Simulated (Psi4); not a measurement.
# AlNH3O (SMILES [NH2][Al][OH]): U-wB97M-V/cc-pVDZ-DK (sfX2C, sweep point 1)

What is the vertical ionisation energy of AlNH3O at U-wB97M-V/cc-pVDZ-DK (sfX2C, sweep point 1)? 

Program for the calculation: Psi4 1.11.

## (1) The structure to begin with

The species is AlNH3O (6 atoms), meant as a doublet with charge 0. As SMILES, `[NH2][Al][OH]`. The coordinates come from a PBE0-D4/def2-TZVP relaxation. This is one conformer, not always the lowest.

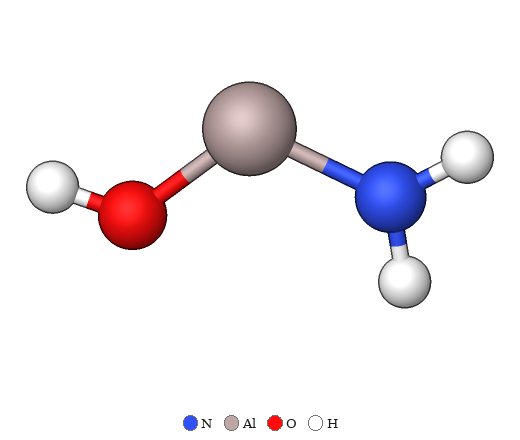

The structure, seen from a chosen angle (nitrogen blue, aluminium light grey, oxygen red, hydrogen white).

## (2) The energy at U-wB97M-V/cc-pVDZ-DK (sfX2C, sweep point 1)

The input, job.dat:

```
memory 1600 MB

molecule {
  0 2
  N     -1.74591797     0.45391222    -1.43770364
  Al     1.12476499     1.13629232     0.13360364
  O      2.25652197    -1.16879561     2.08096641
  H     -2.71043418    -1.17843321    -1.24192801
  H     -2.63560103     1.62818803    -2.63956945
  H      3.79022369    -0.99229519     3.01751468
  units au
  symmetry c1
}

set {
  reference            uks
  puream               true
  scf_type             pk
  dft_radial_points    99
  dft_spherical_points 590
  maxiter              150
  relativistic         x2c
}

energy("wb97m-v/cc-pVDZ-DK")
print_variables()
```

Command:

```
$ psi4 job.dat job.out -n 1
```

job.out:

```text
[...]
  Running in c1 symmetry.
[...]
  Nuclear repulsion =   93.731213377113235
[...]
  Multiplicity = 2
[...]
  Nalpha       = 16
  Nbeta        = 15
[...]
    Number of basis functions: 61
[...]
    WARNING: The X2C and Dirac Hamiltonians have substatially different eigenvalues!
             This is probably caused by the recontraction of the basis set.
[...]
   @UKS iter   1:  -374.35797960115843   -5.89990e-01   1.47397e-02 ADIIS/DIIS
[...]
   @UKS iter   9:  -374.70208410816963   -2.70853e-08   4.89191e-07 DIIS
[...]
   @S^2 Observed:                7.511986538E-01
[...]
    Orbital Energies [Eh]
    ---------------------
    Alpha Occupied:
       1A    -56.419218     2A    -19.332270     3A    -14.484721
       4A     -4.302707     5A     -2.799743     6A     -2.798845
       7A     -2.795152     8A     -1.090283     9A     -0.937696
      10A     -0.600184    11A     -0.567286    12A     -0.506183
      13A     -0.448012    14A     -0.416826    15A     -0.346970
      16A     -0.263197
    Alpha Virtual:
      17A      0.067106    18A      0.102884    19A      0.120743
      20A      0.185109    21A      0.212555    22A      0.220287
      23A      0.258897    24A      0.296215    25A      0.362593
[...]
  @UKS Final Energy:  -374.70208410816963
   => Energetics <=
    Nuclear Repulsion Energy =             93.7312133771132352
    One-Electron Energy =                -704.6179875452432952
    Two-Electron Energy =                 262.2373636804534272
    DFT Exchange-Correlation Energy =     -26.1811682258032299
    Empirical Dispersion Energy =           0.0000000000000000
    VV10 Nonlocal Energy =                  0.1284946053102126
    Total Energy =                       -374.7020841081696290
[...]
 Multipole Moments:
 ------------------------------------------------------------------------------------
     Multipole            Electronic (a.u.)      Nuclear  (a.u.)        Total (a.u.)
 ------------------------------------------------------------------------------------
 L = 1.  Multiply by 2.5417464519 to convert [e a0] to [Debye]
 Dipole X            :          2.0326914           -1.9880953            0.0445962
 Dipole Y            :          1.4174269           -1.1262401            0.2911869
 Dipole Z            :          0.6306964           -0.7510462           -0.1203498
 Magnitude           :                                                    0.3182180
[...]
```

It took 42 s on 1 thread of AMD EPYC 9R45 (Zen 5), shared host; peak memory 0.99 GiB.

## (3) The singlet cation

The input, alh3no.dat:

```
memory 1600 MB

molecule system {
  1 1
  N     -1.74591797     0.45391222    -1.43770364
  Al     1.12476499     1.13629232     0.13360364
  O      2.25652197    -1.16879561     2.08096641
  H     -2.71043418    -1.17843321    -1.24192801
  H     -2.63560103     1.62818803    -2.63956945
  H      3.79022369    -0.99229519     3.01751468
  units au
  symmetry c1
}

set {
  puream true
  scf_type pk
  dft_radial_points 99
  dft_spherical_points 590
  relativistic x2c
}

E = energy("wb97m-v/cc-pVDZ-DK")
```

Command:

```
$ psi4 -n 1 alh3no.dat alh3no.out
```

alh3no.out:

```text
[...]
  Running in c1 symmetry.
[...]
  Nuclear repulsion =   93.731213377113235
[...]
  Multiplicity = 1
[...]
  Nalpha       = 15
  Nbeta        = 15
[...]
    Number of basis functions: 61
[...]
    WARNING: The X2C and Dirac Hamiltonians have substatially different eigenvalues!
             This is probably caused by the recontraction of the basis set.
[...]
   @RKS iter   1:  -374.08692729349417   -3.18938e-01   1.39547e-02 ADIIS/DIIS
[...]
   @RKS iter   9:  -374.42005341188417   -2.34790e-08   4.23879e-07 DIIS
[...]
    Orbital Energies [Eh]
    ---------------------
    Doubly Occupied:
       1A    -56.745616     2A    -19.587559     3A    -14.717740
       4A     -4.622309     5A     -3.119505     6A     -3.117683
       7A     -3.113183     8A     -1.332404     9A     -1.158054
      10A     -0.837450    11A     -0.783178    12A     -0.733870
      13A     -0.677489    14A     -0.655027    15A     -0.569818
[...]
  @RKS Final Energy:  -374.42005341188417
   => Energetics <=
    Nuclear Repulsion Energy =             93.7312133771132352
    One-Electron Energy =                -696.4628800672812758
    Two-Electron Energy =                 254.2306638251228037
    DFT Exchange-Correlation Energy =     -26.0449069583641304
    Empirical Dispersion Energy =           0.0000000000000000
    VV10 Nonlocal Energy =                  0.1258564115252240
    Total Energy =                       -374.4200534118841688
[...]
 Multipole Moments:
 ------------------------------------------------------------------------------------
     Multipole            Electronic (a.u.)      Nuclear  (a.u.)        Total (a.u.)
 ------------------------------------------------------------------------------------
 L = 1.  Multiply by 2.5417464519 to convert [e a0] to [Debye]
 Dipole X            :          2.7113862           -1.9880953            0.7232910
 Dipole Y            :          2.7244984           -1.1262401            1.5982584
 Dipole Z            :          0.4111619           -0.7510462           -0.3398843
 Magnitude           :                                                    1.7869250
[...]
```

Wall time 37 s (1 thread of AMD EPYC 9R45 (Zen 5), shared host); peak memory 0.99 GiB.

## (4) Summary of results

At U-wB97M-V/cc-pVDZ-DK (sfX2C, sweep point 1):

| quantity | value |
| --- | --- |
| doublet AlNH3O: total energy | -374.70208 Eh |
| doublet AlNH3O: dipole moment | 0.81 D |
| doublet AlNH3O: HOMO energy (highest over α and β) | -7.16 eV |
| doublet AlNH3O: LUMO energy (lowest over α and β) | -0.58 eV |
| doublet AlNH3O: ⟨S²⟩ | 0.751 |
| singlet cation: total energy | -374.42005 Eh |
| singlet cation: HOMO energy | -15.51 eV |
| singlet cation: LUMO energy | -8.11 eV |
| singlet cation: HOMO–LUMO gap | 7.40 eV |
| vertical ionisation energy (to the singlet cation) | 7.674 eV |

In words: The vertical ionisation energy comes to 7.67 eV (177 kcal/mol). Only the singlet of the ionised species was computed; a triplet could lie lower.
